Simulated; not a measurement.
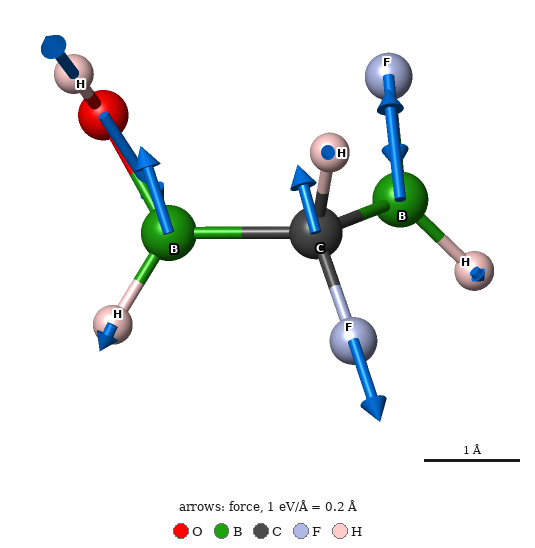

Starting geometry of CH₄B₂F₂O with the computed forces as blue arrows. A ball-and-stick model, seen at a tilt.

The run prepares the start of a later molecular dynamics calculation, from a guessed geometry.

Level of theory: RKS r2SCAN/STO-3G. Set-up: no spin polarisation; force threshold 0.02 eV/Å; at most 40 steps.

> Is this structure relaxed? If not, where do the atoms go?

It isn't relaxed: the largest force vector, on B atoms, is 6.54 eV/Å. The final displacements have little in common with the starting forces (cosine between the two patterns −0.08). The largest move after the best rigid fit is that of an H atom, 0.85 Å. By element the largest moves are H 0.85 Å, O 0.47 Å, F 0.32 Å, B 0.22 Å, C 0.15 Å. Some distances before and after: B–F 1.470 → 1.314 Å, B–O 1.479 → 1.359 Å, C–F 1.333 → 1.427 Å, H–O 0.943 → 1.016 Å. Among the angles between lasting bonds that change: B–C–B 111.4° → 107.1°, O–B–C 121.1° → 117.2°, O–B–H 120.0° → 122.3°. Among other motions, groups turn about B–O by about 90°. The energy falls by 215.0 kJ/mol in 15 geometry steps. The largest force component goes from 4.7 to 0.0086 eV/Å. The run took 75 s on 1 thread of Intel(R) Xeon(R) Processor @ 2.70GHz (shared host), peak memory 0.17 GiB.

Limits of the set-up: STO-3G is a minimal basis, so the numbers are rough.
